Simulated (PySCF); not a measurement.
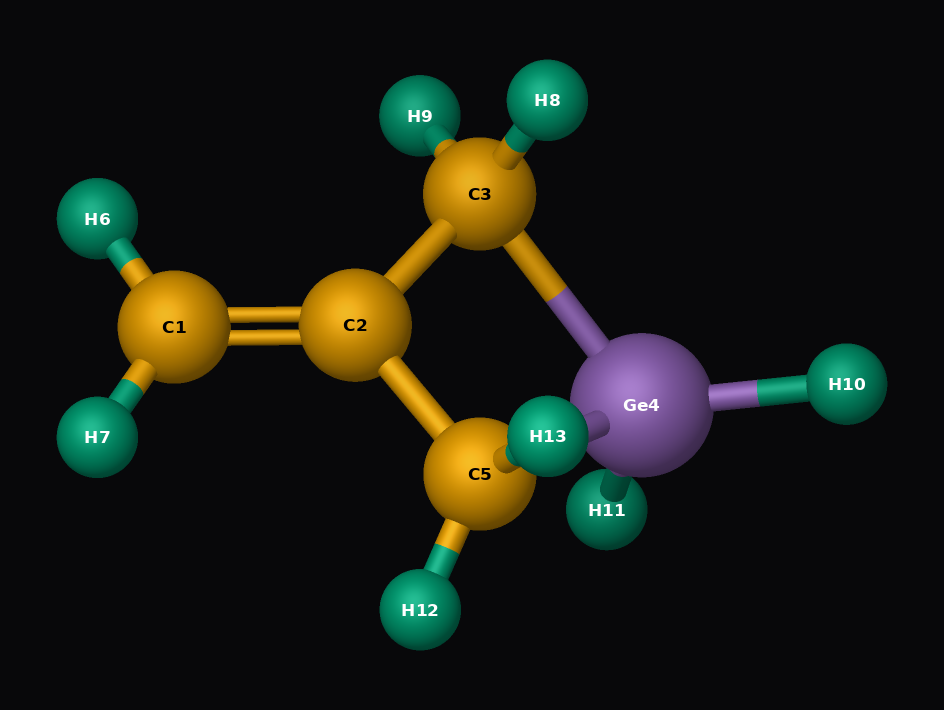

The computed structure is the end point of a PBE0-D3(BJ)/def2-SVP optimisation. No frequency run is at hand to confirm it as a minimum. Level of theory: delta-SCF UKS SCAN, def2-TZVP on the ionised atom, pcseg-1 elsewhere, spin-free X2C (PySCF 2.14.0).

Give the core-electron binding energies (to vacuum) of C1 1s, C2 1s, C3 1s.

| atom | level | binding energy (eV) |
| --- | --- | --- |
| C1 | 1s | 289.9 |
| C2 | 1s | 290.9 |
| C3 | 1s | 290.5 |

Time and hardware: the PySCF run behind this (13 atoms in its input) took 22 s (wall time) on one thread of Arm Neoverse V1, with a peak memory of 0.45 GiB. The host was shared with other jobs, which can slow a run.
